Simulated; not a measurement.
# SiC (F-43m): C_i (6-fold void), q = 0, part 2 of 2

Aim: the structure, spin and electronic states of C_i (6-fold void) in SiC (F-43m) with charge 0. The model is a cell of 54 host atoms with 1 C put in.

Plane-wave PAW DFT, r2SCAN; relaxation and single points of a defect supercell.

So far: The starting structure; Geometry, r2SCAN.

### Step 2. Geometry, r2SCAN (continued)

Level of this step: plane-wave PAW DFT, r2SCAN; relaxation of all atoms of a defect supercell.

Step by step (22 of 23):

```csv
step,energy less that of the first step (eV),largest force component (eV/Å)
1,0.0000,5.0587
2,-2.0071,2.9477
3,-2.8773,0.8271
4,-3.0932,1.1223
5,-3.5563,1.1956
6,-3.6069,3.2488
7,-4.3646,2.4727
8,-4.9433,1.2155
9,-5.1871,0.5134
10,-5.2035,0.2343
11,-5.1997,0.2164
13,-5.2192,0.1619
14,-5.2544,0.4439
15,-5.3555,1.1084
16,-5.4133,2.0158
17,-5.5568,1.2907
18,-5.5858,0.4319
19,-5.6134,0.2343
20,-5.6173,0.2133
21,-5.6192,0.0698
22,-5.6193,0.0593
23,-5.6196,0.0113
```

Relaxation step 11 was tried and not accepted.

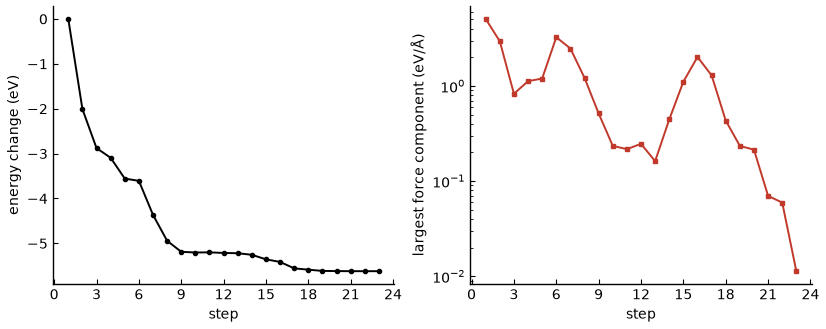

Energy and largest force along the relaxation.

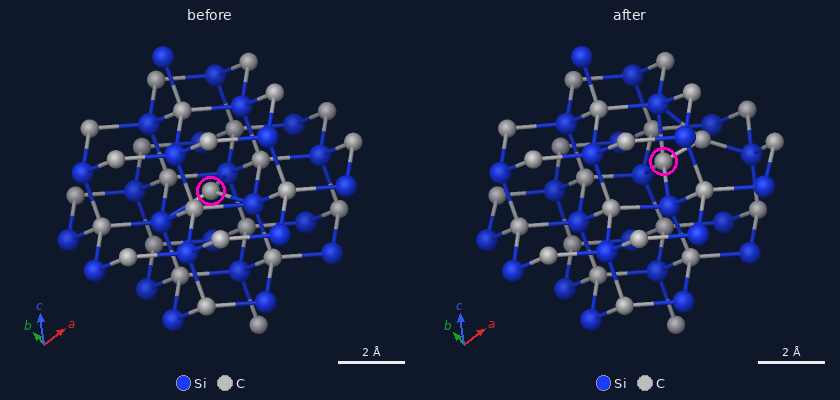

Before and after: the atoms that start within 5 Å of the centre. C55, which moves most, is ringed if it is among them.

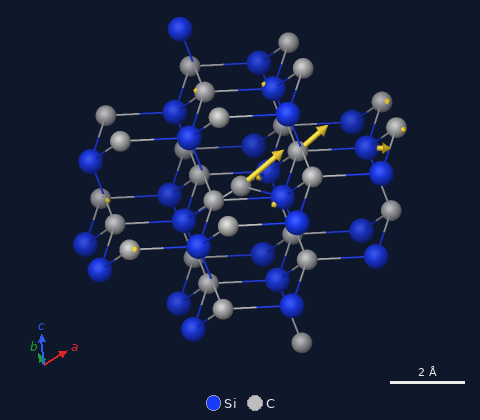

Displacements in the relaxation from the typed sites near the centre, scaled, the mean shift taken out; the longest in the cell stands for 1.35 Å.

The atoms that moved most (Å, from the sites as typed, ahead of the random displacement, the mean shift of all atoms taken out):

```csv
atom,dx,dy,dz,length
C55,-0.262,1.293,0.271,1.347
C24,-0.169,0.868,0.163,0.899
Si41,-0.246,0.210,0.241,0.403
Si29,0.064,-0.136,-0.004,0.150
Si23,0.006,-0.133,-0.062,0.147
C54,-0.092,0.029,-0.009,0.097
Si19,0.066,-0.014,-0.066,0.094
C42,0.009,0.026,0.088,0.092
```

The largest force component ends at 0.0113 eV/Å, within the tolerance of 0.02 eV/Å. The energy fell by 5.62 eV, counted from the randomly displaced start.

Neighbours of C55 at the end:

```csv
atom,distance (Å)
C24,1.362
Si29,1.841
Si23,1.847
Si19,1.883
C12,2.716
C6,2.722
C2,2.787
Si41,2.806
```

Among the bonds that opened: C24–Si29 1.89 to 2.64 Å; C24–Si23 1.89 to 2.63 Å.

Among the atoms that came to bonding distance: Si19–C55 1.88 Å (from 2.83); C24–C55 1.36 Å (from 1.81).

### Step 3. Levels and charges at this geometry

This run also reports how far each state near the gap is spread.

The input, q0.point/input.yaml:

```yaml
crystal:
  checkpoint: "../q0.relax.run"
  host: checkpoint
basis:
  ecutwfc: 500
  xc_grid: 2
hamiltonian:
  xc: r2scan
kpoints:
  mp_grid: { grid: [2, 2, 2], shift: [0.5, 0.5, 0.5] }
scf:
  occupations: { method: fixed }
  max_iter: 60
output:
  forces: true
  eigenvalues: true
  charged_corrections:
    epsilon: 7.01
    static_epsilon: 10.34
    defect_position: [0.208333, 0.208333, 0.708333]
  eigenstates: { localisation: true }
  populations: true
  band_densities: [{ bands: [v1, v1] }, { bands: [c1, c1] }]
  write_density: true
  write_potential: true
  volumetric_format: npy
  elf: true
checkpoint:
  read: "../q0.relax.run"
  write: "../q0.point.run"
  compress: false
  write_wavefunctions: false
  write_every: 100000
```

Command:

```sh
$ dft run input.yaml --threads 4 --pin off --max-ram 7536MiB --backend cpu --events-out ev --progress --plain --runs-dir out
```

Numbers of over 12 decimals in the logs are rounded to 6 here.

The program printed:

```text
[...]
crystal.checkpoint: the structure is that of <dir>, a `relax` run, at its step 23: its result, under r2scan at a charge of 0 e; 55 atoms read, 0 with a starting moment; crystal.structure_sha256 for this input is
[...]
Crystal: 55 atoms, lattice volume = 558.130 Å³
Basis set: ecut = 500 eV, 14163 PW (Γ), exchange–correlation on 144×144×144 points (8 copies of the dense FFT grid, shifted against one another)
Bands: 165, of which v1, the nominal top of the filled ones, is band 110 counted from 1 (109 counted from 0)
Symmetry: 1 space group operations
[...]
k-points: 4 of 8 (time reversal used)
[...]
SCF iter   1: F=—  HF=-24310.623628 eV  |F-HF|=—  |Δ(HF+E_count)|=         —  Δρ=9.48e-7  dr2=3.69e-9  dr2_τ=3.27e-10  ethr=5.30e-12  ⟨swp⟩=3.0  Hψ=1541  notcnv=0
[...]
SCF iter   2: F=-24310.623628 eV  HF=-24310.623628 eV  |F-HF|=1.01e-9  |Δ(HF+E_count)|=   1.67e-9  Δρ=5.95e-7  dr2=1.45e-9  dr2_τ=2.52e-11  ethr=1.68e-12  ⟨swp⟩=7.0  Hψ=3020  notcnv=0
SCF 1 converged in 2 iterations: F = -24310.623628 eV  dr2 = 1.45e-9
[...]
SCF converged after 2 iterations
Free energy (F): -24310.623628 eV
[...]
Internal energy: -24310.623628 eV  (E = F + TS)
E sigma→0 (E₀):  -24310.623628 eV
Fermi energy:    10.979370 eV
[...]
--- Forces (eV/Å), atoms counted from 1 ---
  atom   1  Si    -0.00115587    -0.00083942     0.00251764
  atom   2  C      0.00226127    -0.00015071     0.00117431
  [... 3 atoms left out ...]
  atom   6  C     -0.00384241    -0.00118611    -0.00200594
  [... 4 atoms left out ...]
  atom  11  Si    -0.00172183     0.00007645    -0.00189372
  atom  12  C     -0.00161803     0.00131832    -0.00137215
  [... 6 atoms left out ...]
  atom  19  Si     0.00228723     0.00020105    -0.00554483
  [... 2 atoms left out ...]
  atom  22  C     -0.00061536    -0.00084152    -0.00230739
  atom  23  Si     0.00423070     0.00017814     0.00721979
  atom  24  C     -0.00429261    -0.00108024     0.01127548
  [... 3 atoms left out ...]
  atom  28  C     -0.00022445     0.00063984    -0.00272769
  atom  29  Si     0.00214094     0.00207295     0.00127160
  [... 25 atoms left out ...]
  atom  55  C     -0.00673458     0.00355995    -0.00318089
  max |Σ_I F_I| component: 7.72e-3 eV/Å
--- Band table (eV) ---
[...]
[... further k-points left out ...]
--- Löwdin populations: 55 sites ---
  site symbol       q [e]
     0     Si      2.8893
     1      C      5.0462
  [... 3 atoms left out ...]
     5      C      5.0229
  [... 4 atoms left out ...]
    10     Si      2.8844
    11      C      5.0242
  [... 6 atoms left out ...]
    18     Si      2.8052
  [... 2 atoms left out ...]
    21      C      5.0262
    22     Si      2.8505
    23      C      4.3801
  [... 3 atoms left out ...]
    27      C      5.0264
    28     Si      2.8530
  [... 25 atoms left out ...]
    54      C      4.7468
  spilling = 0.010770 (of n_electrons = 220.000000)
--- Band densities, each state counted as filled ---
  window                                       electrons  max residual (eV)  cut levels
  bands: [v1, v1]                               2.000000             1.4e-9           0
  bands: [c1, c1]                               2.000000             2.5e-5           0
```

The job ended after 24 s (4 threads of Arm Neoverse V2, shared host; peak memory 2.4 GiB).

States next to the filling edge at the first k-point, on the run's own zero (eigenstates.tsv). The participation number counts the atoms that a state is spread over, of 55; bands count from 0.

```csv
spin,band,energy (eV),occupation,participation,largest share on,share
both,104,8.734,2.00,40.3,C42,0.05
both,105,8.814,2.00,42.5,C34,0.04
both,106,8.895,2.00,32.9,C42,0.07
both,107,9.319,2.00,39.4,C14,0.04
both,108,9.376,2.00,40.1,C2,0.04
both,109,10.305,2.00,8.7,C24,0.22
both,110,11.557,0.00,5.0,C24,0.42
both,111,12.227,0.00,45.5,Si41,0.06
both,112,12.397,0.00,49.6,Si29,0.03
both,113,12.596,0.00,48.7,Si7,0.03
both,114,13.034,0.00,49.8,Si41,0.04
```

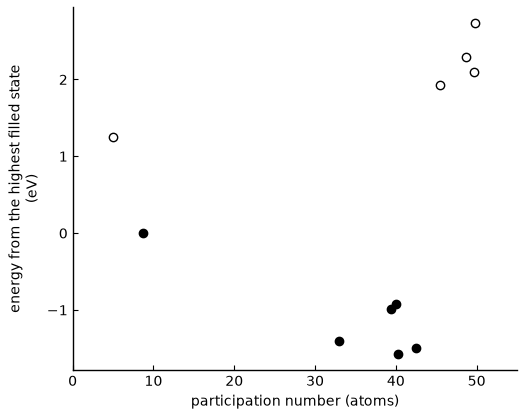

States next to the filling edge at the first k-point: energy against spread. Filled marks are occupied, open marks empty.

Under r2SCAN at the first k-point of a 2×2×2 shifted mesh, the highest filled state is spread over 9 of 55 atoms, and the lowest empty one, 1.25 eV above it, is spread over 5 of 55 atoms.

Valence electrons by atom (Löwdin), nearest atoms first, with the excess over far atoms of the same element, which can also hold differences between inequivalent host sites (the log counts sites from 0):

```csv
atom,distance from the centre (Å),electrons,excess
C55,1.35,4.747,-0.275
Si29,1.79,2.853,-0.041
Si23,1.79,2.851,-0.044
C12,1.84,5.024,0.003
C6,1.85,5.023,0.002
Si11,1.87,2.884,-0.010
C24,2.70,4.380,-0.641
C28,2.83,5.026,0.005
```

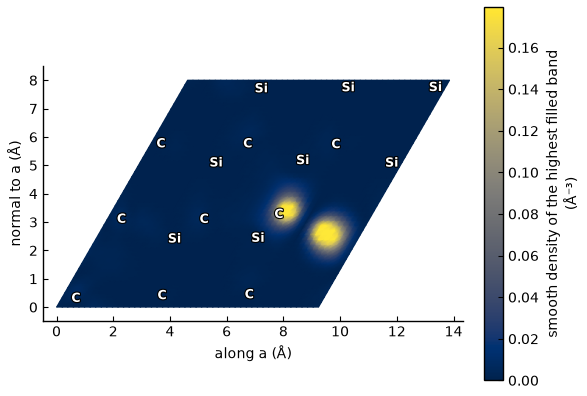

Smooth density of the highest filled band in the ab plane at fractional z = 0.708, through the centre, with atoms of Si and C within 0.45 Å of it.

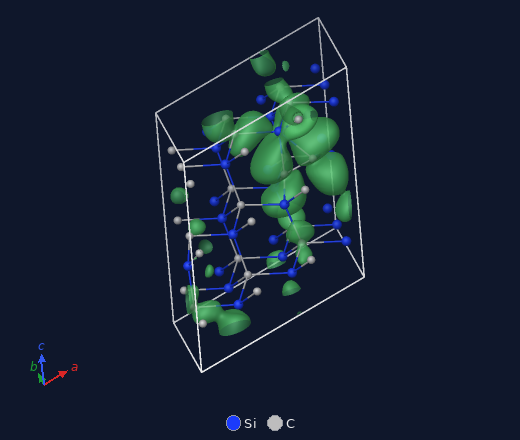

Surface of smooth density of the highest filled band = 0.0097 Å⁻³, which holds about 70 % of the integral of its size. Bonds to atoms that aren't drawn are left out.

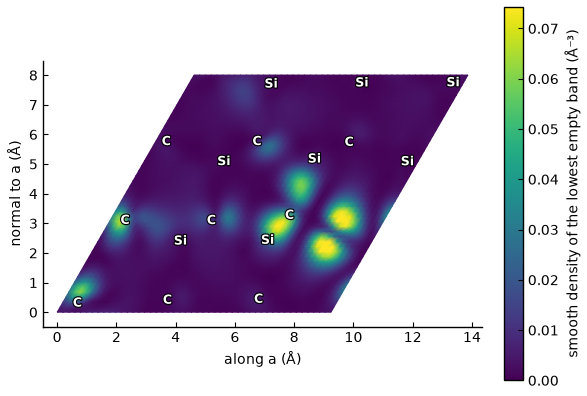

Smooth density of the lowest empty band in the ab plane at fractional z = 0.708, through the centre, with atoms of Si and C within 0.45 Å of it.

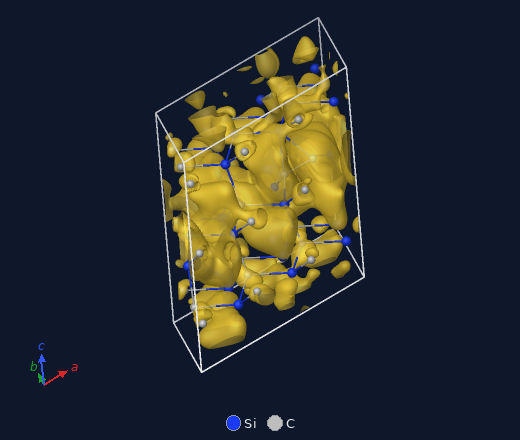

Surface of smooth density of the lowest empty band = 0.0033 Å⁻³, which holds about 70 % of the integral of its size. Bonds to atoms that aren't drawn are left out.

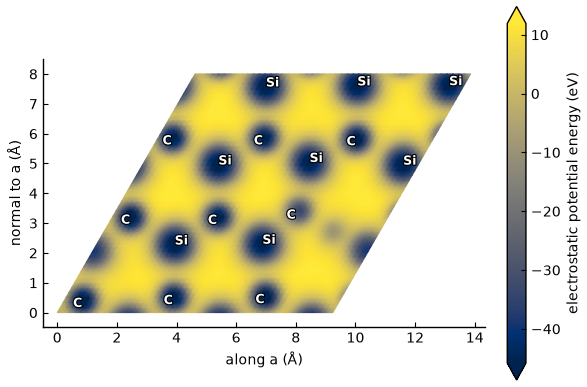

Electrostatic potential energy in the ab plane at fractional z = 0.708, through the centre, with atoms of Si and C within 0.45 Å of it. With pseudopotentials it is smooth inside the atoms' cores, unlike the true potential.

### Step 4. What came out

```
charge                                                                 : 0
total moment                                                           : none, the run has no spin polarisation
energy gained in the first finished relaxation of this state as set up : 5.62 eV, from the start as set up
largest displacement from the places given at the start                : 1.35 Å
neighbours of C55                                                      : C 1.36, Si 1.84, Si 1.85, Si 1.88, C 2.72, C 2.72 Å
highest filled state at the first k-point                              : spread over 9 of 55 atoms
lowest empty state at the first k-point                                : 1.25 eV above it, spread over 5 of 55 atoms
```

At charge 0 the cell relaxes by 5.62 eV from its start (a figure that depends in part on that start) in its first finished relaxation; after the last one (r2SCAN) atoms stand up to 1.35 Å from the places given at the start; at the first k-point the highest filled state is spread over 9 of 55 atoms and the lowest empty one lies 1.25 eV above it. The energy fell by 5.620 eV from the randomly displaced start; against the sites as typed, C55 ends farthest off, by 1.35 Å, once the mean shift is taken out. C55 ends 1.35 Å from where it was put, so the defect's name tells the start alone. Limits: r2SCAN makes the gap too small and tends to spread out bound carriers.

[Logs are printed without paths, hosts, clocks, repeated set-up lines and the standing remarks that a program may print on its own settings, such as how far it seeks lower states.]

[Hosts, paths, dates, database ids (printed as entryN), source tags and the programs' standing remarks are cut or masked in the printed files.]

[A defect's name tells the site on which it was built; relaxed atoms can leave that site.]

[For some hosts the program warned that the k-mesh of the response run may be too coarse for force constants and the static dielectric constant; such warnings are not shown here.]
